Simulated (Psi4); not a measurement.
## Excited-state calculation of HfO₂

- system: HfO₂
- method: TDHF/def2-SVP, RHF, core potentials def2 (Psi4 1.11)

The geometry comes from this level: GFN2-xTB.

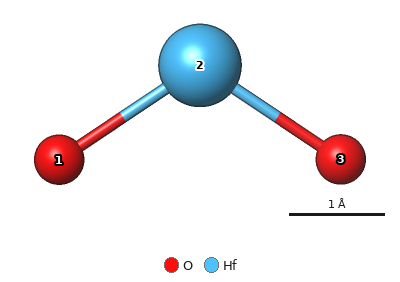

**Figure 1.** The structure (ball-and-stick view, seen on its broad side; atoms are numbered from 1 in the order of the input). Sticks mark near contacts.

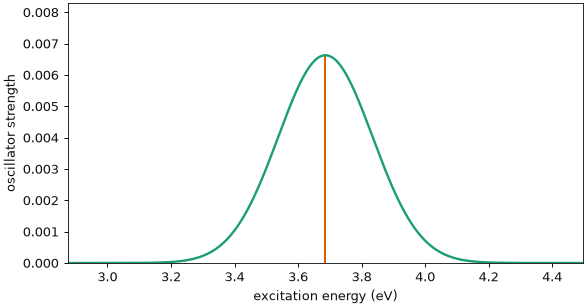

**Figure 2.** Computed excitations as sticks (degenerate states added up, dark ones marked on the axis), with a Gaussian envelope of 0.35 eV full width at half maximum, scaled to the tallest. Of the 1 states the lowest lies at 3.69 eV (f = 0.007); the strongest line is at 3.69 eV, or 336 nm (f = 0.007).

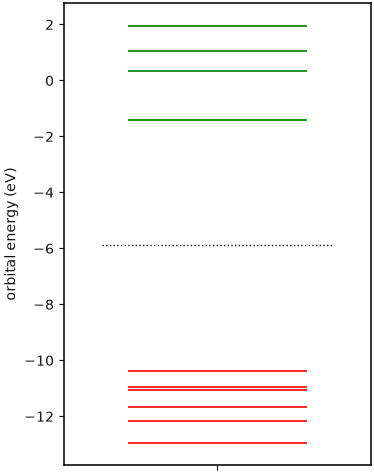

**Figure 3.** Orbital energies near the frontier; the dotted line parts filled from empty levels, and levels within 0.02 eV of each other stand side by side. Highest filled −10.38 eV, lowest empty −1.40 eV, 8.98 eV apart.

The input and output of the run follow.

The input (calc.in)
```python
memory 1.6 GB

molecule geom {
  0 1
  O      0.694500     1.285540     0.417580
  Hf     0.334160    -0.459960     0.337050
  O     -1.028660    -0.825580    -0.754630
  symmetry c1
}

set {
  basis    def2-SVP
  puream   true
  scf_type pk
  save_jk  true
}

from psi4.driver.procrouting.response.scf_response import tdscf_excitations
energy_value, wavefunction = energy("scf", return_wfn=True)
states = tdscf_excitations(wavefunction, states=1, tda=False)
```

Run as:
```bash
psi4 calc.in calc.out -n 1
```

The program's output
```
Psi4 1.11 release

   => Loading Basis Set <=

    Name: DEF2-SVP
    Role: ORBITAL
    Keyword: BASIS

    !!!  WARNING: ECP capability is in beta. Please check occupations closely.  !!!

         ---------------------------------------------------------
                                   SCF
                              RHF Reference
                        1 Threads,   1525 MiB Core
         ---------------------------------------------------------

  ==> Geometry <==

    Molecular point group: c1
    Full point group: Cs

    Geometry (in Angstrom), charge = 0, multiplicity = 1:

       Center              X                  Y                   Z               Mass
    ------------   -----------------  -----------------  -----------------  -----------------
         O            0.435202789967     1.649046473247    -0.000000000000    15.994914619570
         HF           0.106984791554    -0.104627724550    -0.000000000000   179.946557000000
         O           -1.638806894730    -0.471959927471     0.000000000000    15.994914619570

  Running in c1 symmetry.

  Rotational constants: A =      0.63147  B =      0.23953  C =      0.17366 [cm^-1]
  Rotational constants: A =  18930.99638  B =   7180.81105  C =   5206.07041 [MHz]
  Nuclear repulsion =   68.366085888964861

  Charge       = 0
  Multiplicity = 1
  Electrons    = 28
  Nalpha       = 14
  Nbeta        = 14

  ==> Algorithm <==

  SCF Algorithm Type is PK.
  DIIS enabled.
  MOM disabled.
  Fractional occupation disabled.
  Guess Type is SAD.
  Energy threshold   = 1.00e-06
  Density threshold  = 1.00e-06
  Integral threshold = 1.00e-12

  ==> Primary Basis <==

  Basis Set: DEF2-SVP
    Blend: DEF2-SVP
    Number of shells: 24
    Number of basis functions: 60
    Number of Cartesian functions: 67
    Spherical Harmonics?: true
    Max angular momentum: 3

  Core potential: DEF2-SVP
    Number of shells: 4
    Number of ECP primitives: 10
    Number of ECP core electrons: 60
    Max angular momentum: 3

  ==> Integral Setup <==

  Using in-core PK algorithm.
   Calculation information:
      Number of atoms:                   3
      Number of AO shells:              24
      Number of primitives:             43
      Number of atomic orbitals:        67
      Number of basis functions:        60

      Integral cutoff                 1.00e-12
      Number of threads:                 1

  Performing in-core PK
  Using 3350730 doubles for integral storage.
  We computed 42304 shell quartets total.
  Whereas there are 45150 unique shell quartets.

  ==> DiskJK: Disk-Based J/K Matrices <==

    J tasked:                  Yes
    K tasked:                  Yes
    wK tasked:                  No
    Memory [MiB]:             1144
    Schwarz Cutoff:          1E-12

  Minimum eigenvalue in the overlap matrix is 1.5038766290E-02.
  Reciprocal condition number of the overlap matrix is 3.9582840807E-03.
    Using symmetric orthogonalization.

  ==> Pre-Iterations <==

  SCF Guess: Superposition of Atomic Densities via on-the-fly atomic UHF (no occupation information).

   -------------------------
    Irrep   Nso     Nmo
   -------------------------
     A         60      60
   -------------------------
    Total      60      60
   -------------------------

  ==> Iterations <==

                        Total Energy        Delta E     RMS |[F,P]|

   @RHF iter SAD:  -195.67053592549095   -1.95671e+02   0.00000e+00
   @RHF iter   1:  -196.49426664593452   -8.23731e-01   1.75479e-02 ADIIS/DIIS
   @RHF iter   2:  -195.51705478507586    9.77212e-01   3.13302e-02 ADIIS/DIIS
   @RHF iter   3:  -197.03433357072385   -1.51728e+00   1.62574e-03 ADIIS/DIIS
   @RHF iter   4:  -197.04069947480224   -6.36590e-03   5.01880e-04 ADIIS/DIIS
   @RHF iter   5:  -197.04213138307051   -1.43191e-03   2.37053e-04 ADIIS/DIIS
   @RHF iter   6:  -197.04255757058957   -4.26188e-04   1.58709e-04 ADIIS/DIIS
   @RHF iter   7:  -197.04269609142807   -1.38521e-04   5.85774e-05 DIIS
   @RHF iter   8:  -197.04273810806455   -4.20166e-05   1.30113e-05 DIIS
   @RHF iter   9:  -197.04273990167772   -1.79361e-06   5.68638e-06 DIIS
   @RHF iter  10:  -197.04274022893506   -3.27257e-07   2.27397e-06 DIIS
   @RHF iter  11:  -197.04274029106341   -6.21284e-08   7.49603e-07 DIIS
  Energy and wave function converged.

  ==> Post-Iterations <==

    Orbital Energies [Eh]
    ---------------------

    Doubly Occupied:

       1A    -20.468773     2A    -20.468735     3A     -2.905886
       4A     -1.628549     5A     -1.609452     6A     -1.591851
       7A     -1.111513     8A     -1.080175     9A     -0.475479
      10A     -0.447705    11A     -0.429281    12A     -0.406685
      13A     -0.403081    14A     -0.381596

    Virtual:

      15A     -0.051300    16A      0.012649    17A      0.038129
      18A      0.071761    19A      0.143249    20A      0.161887
      21A      0.173598    22A      0.183160    23A      0.216822
      24A      0.262801    25A      0.291418    26A      0.292320
      27A      0.301211    28A      0.395011    29A      0.410153
      30A      0.679610    31A      0.754666    32A      0.823082
      33A      0.911013    34A      0.930841    35A      1.027143
      36A      1.033450    37A      1.094048    38A      1.181215
      39A      1.227322    40A      1.374317    41A      1.391800
      42A      1.446047    43A      1.446713    44A      1.512868
      45A      1.594767    46A      1.633221    47A      1.647088
      48A      1.801928    49A      3.072810    50A      3.091331
      51A      3.095301    52A      3.118689    53A      3.213141
      54A      3.279149    55A      3.279665    56A      3.400958
      57A      3.532258    58A      3.614252    59A     72.074200
      60A    707.044924

    Final Occupation by Irrep:
              A
    DOCC [    14 ]
    NA   [    14 ]
    NB   [    14 ]

  @RHF Final Energy:  -197.04274029106341

   => Energetics <=

    Nuclear Repulsion Energy =             68.3660858889648608
    One-Electron Energy =                -424.0000908340676347
    Two-Electron Energy =                 158.5912646540393780
    Total Energy =                       -197.0427402910634100

Computation Completed

Properties will be evaluated at   0.000000,   0.000000,   0.000000 [a0]

Properties computed using the SCF density matrix

 Multipole Moments:

 ------------------------------------------------------------------------------------
     Multipole            Electronic (a.u.)      Nuclear  (a.u.)        Total (a.u.)
 ------------------------------------------------------------------------------------

 L = 1.  Multiply by 2.5417464519 to convert [e a0] to [Debye]
 Dipole X            :         18.4218700          -15.7697935            2.6520765
 Dipole Y            :        -18.0162446           15.4223566           -2.5938879
 Dipole Z            :          0.0000006            0.0000000            0.0000006
 Magnitude           :                                                    3.7096852

 ------------------------------------------------------------------------------------

	total time  =          1 seconds =       0.02 minutes

******************************************************************************************
**********                               WARNING                                **********
**********       The names of excited state variables changed between 1.5       **********
**********     and 1.6. For a quick solution, remove the symmetry specifier     **********
**********   from the variable name. For full details, see 'Notes on Psivars'   **********
**********                        in the documentation.                         **********
******************************************************************************************

         ---------------------------------------------------------
                         TDSCF excitation energies
         ---------------------------------------------------------

  ==> Options <==

     Residual threshold  : 1.0000e-04
     Initial guess       : denominators
     Reference           : RHF
     Solver type         : RPA (Hamiltonian)

  ==> Requested Excitations <==

      1 singlet states with A symmetry

  ==> Seeking the lowest 1 singlet states with A symmetry

                        Generalized Hamiltonian Solver

  ==> Options <==

    Max number of iterations        = 60
    Eigenvector tolerance           = 1.0000e-04
    Max number of expansion vectors = 200

  => Iterations <=
                              Max[D[value]]     Max[|R|]   # vectors
  HamiltonianSolver iter   1:   1.56037e-01  1.33702e-01      4
  HamiltonianSolver iter   2:   1.82087e-02  5.35528e-02      6
  HamiltonianSolver iter   3:   1.88499e-03  3.12988e-02      8
  HamiltonianSolver iter   4:   4.20650e-04  1.14893e-02     10
  HamiltonianSolver iter   5:   5.29310e-05  4.74884e-03     12
  HamiltonianSolver iter   6:   5.31792e-06  1.50342e-03     14
  HamiltonianSolver iter   7:   4.21498e-07  8.03497e-04     16
  HamiltonianSolver iter   8:   1.06106e-07  5.02655e-04     18
  HamiltonianSolver iter   9:   2.34298e-08  2.63625e-04     20
  HamiltonianSolver iter  10:   3.40207e-09  6.13926e-05     22      Converged

******************************************************************************************
**********                               WARNING                                **********
**********  Length-gauge rotatory strengths are **NOT** gauge-origin invariant  **********
******************************************************************************************

                                    Excitation Energy         Total Energy        Oscillator Strength             Rotatory Strength
     #   Sym: GS->ES (Trans)        au              eV              au          au (length)    au (velocity)    au (length)    au (velocity)
    ---- -------------------- --------------- --------------- --------------- --------------- --------------- --------------- ---------------
     1        A->A (1 A)       0.13546         3.68616        -196.90728       0.0066          0.0116          0.0000          0.0000

Contributing excitations and de-excitations
Only contributions with abs(coeff) > 1.00e-01 will be printed:

Excited State    1 (1 A):   0.13546 au   336.35 nm f = 0.0066
  Sums of squares: Xssq =  1.000688e+00; Yssq =  6.878585e-04; Xssq - Yssq =  1.000000e+00
     14a  ->  15a     0.922508 (85.102%)
     14a  ->  17a     0.322771 (10.418%)
     14a  ->  22a     0.150378 ( 2.261%)

******************************************************************************************
**********                               WARNING                                **********
**********       The names of excited state variables changed between 1.5       **********
**********     and 1.6. For a quick solution, remove the symmetry specifier     **********
**********   from the variable name. For full details, see 'Notes on Psivars'   **********
**********                        in the documentation.                         **********
******************************************************************************************

    Psi4 run time: 0:00:01.28
```

Results in brief

```tsv
quantity	value
outcome	converged
total energy	−197.042740 hartree
basis functions	60
HOMO	−10.38 eV
LUMO	−1.40 eV
dipole moment	9.43 D
lowest excitation	3.69 eV
hardware	1 thread of INTEL XEON PLATINUM @ 2.30GHz (Emerald Rapids), 24 GiB of memory available, shared host
wall time	2.1 s
peak memory	0.22 GiB
```
